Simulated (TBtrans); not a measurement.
# What passes: CO in line between two Bi chains

The transmission of CO in line between two Bi chains, at zero bias (LDA in SIESTA and TBtrans, DZP basis). The grey steps count the channels that the perfect lead has open at each energy, the most that could pass. The atoms stand where they were built, without relaxation. Spin–orbit coupling is left out, which changes the bands of Bi strongly. Both spins are treated alike.

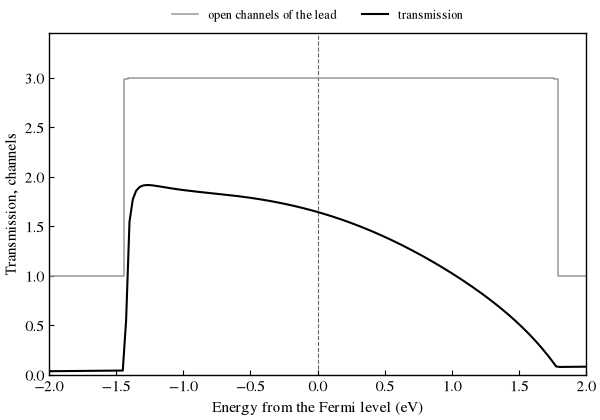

At the Fermi level the lead offers three channels for each spin, of which 1.65 get through. That makes a conductance of 1.65 G₀ (G₀ = 2e²/h). The leads are straight, evenly spaced chains, which a free chain of such atoms needn't be.

Values given without a source come from calculations.

Run time: 2.2 s on 2 MPI ranks of Arm Neoverse V2, shared host (TBtrans, transmission, LDA, Bi10CO, 12 atoms, k-mesh 1×1×2, basis DZP, transverse mesh 1×1). The earlier runs whose files it reads are not counted.
